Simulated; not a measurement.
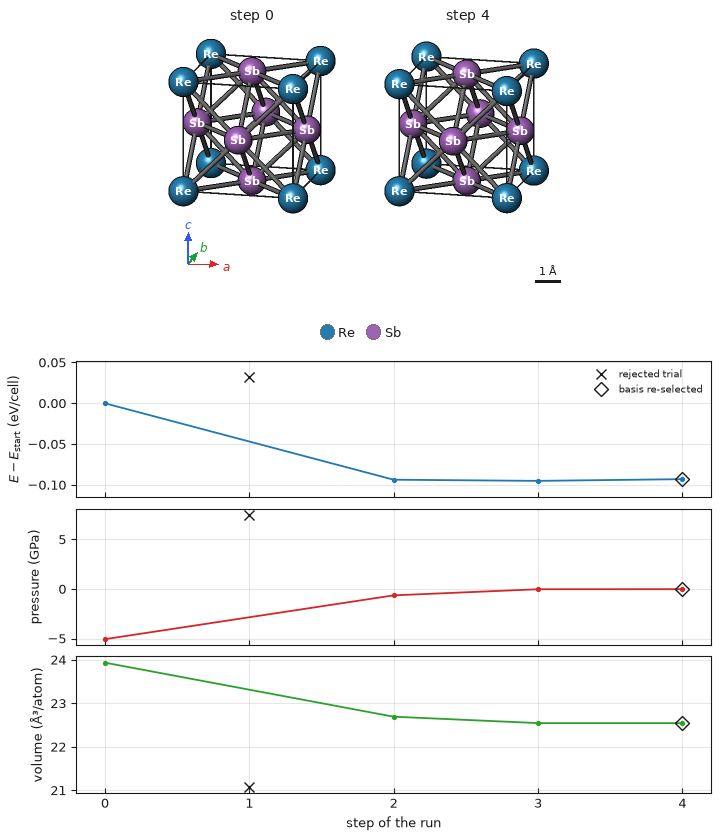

First and last geometry of a relaxation of solid ReSb3 (built on the Cu3Au (L1_2)_221 type) (coarse preliminary run), with the history of the run. A ball-and-stick model of the cell of the calculation, seen slightly off an axis.

Case: Cu3Au (L1_2) type (Pm-3m, No. 221).

Level of theory: DFT PBE, scalar-relativistic, plane waves, PAW. Set-up: plane-wave cutoff 420 eV; k-point mesh 4 × 4 × 4; occupations gaussian; smearing width 0.1 eV; no spin polarisation; cell and atoms relaxed; force threshold 0.04 eV/Å; at most 70 steps.

**Did the run converge, and what did it change?**

It converged. The atoms keep their places relative to the cell (all moves are under 0.005 Å). The drawn cell changes as follows: a = b = c 4.575 → 4.484 Å (−2.0 %); the volume changes by −5.8 %. Among the contacts that change: Re–Sb 3.235 → 3.171 Å, Sb–Sb 3.235 → 3.171 Å. The space group stays Pm-3m (No. 221). Over 2 accepted moves (4 points after the start) the energy falls by 92.9 meV per cell of the calculation. All forces vanish by symmetry, so only the cell relaxes. The pressure goes from −5.06 to −0.02 GPa. The line search rejected the trial step at point 1 of the run. The SCF was repeated once at an unchanged geometry on a basis and grid sized afresh for the cell, which shifted the energy by 2.1 meV per cell of the calculation at most. Cost: 15 s on 1 thread of Intel(R) Xeon(R) Platinum 8259CL CPU @ 2.50GHz (Skylake/Cascade Lake), with other jobs on the host, peak memory 0.43 GiB.

```tsv
step	E − E(0), meV/atom	pressure, GPa	volume, Å³/atom	note
0	0.00	-5.06	23.934	
1	8.00	7.49	21.074	rejected
2	-23.40	-0.64	22.693	
3	-23.76	-0.02	22.545	
4	-23.24	-0.02	22.545	same geometry, new basis
```
